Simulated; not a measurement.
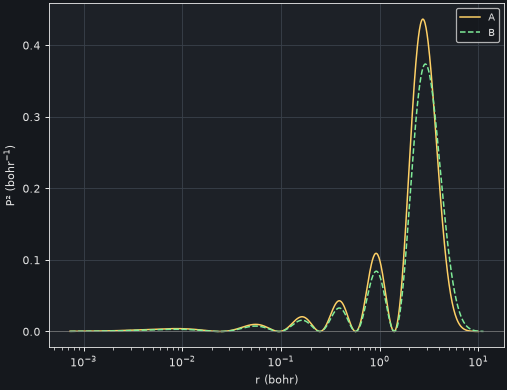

Two charge states of thulium were computed: Tm in [Xe] 4f10 5d3 6s2; Tm⁺ in [Xe] 4f10 5d2 6s2. Computed with the in-house radial solver: scalar-relativistic Kohn-Sham, LDA (Slater exchange, Perdew-Wang correlation), spin-unpolarised, spherical densities, finite nucleus.

The plot shows P² of the 6s orbital in both runs (large components where relativistic).

Q: Assign A and B.

Answer: A is Tm⁺ in [Xe] 4f10 5d2 6s2 (⟨r⟩ = 3.11 bohr, eigenvalue −12.1 eV); B is Tm in [Xe] 4f10 5d3 6s2 (⟨r⟩ = 3.45 bohr, eigenvalue −5.21 eV). Fewer electrons screen less, so the orbital shrinks.

Run times: of two timed runs behind this, the shorter took 0.2 s of wall time and the longer 0.22 s, on one thread (processor not recorded).
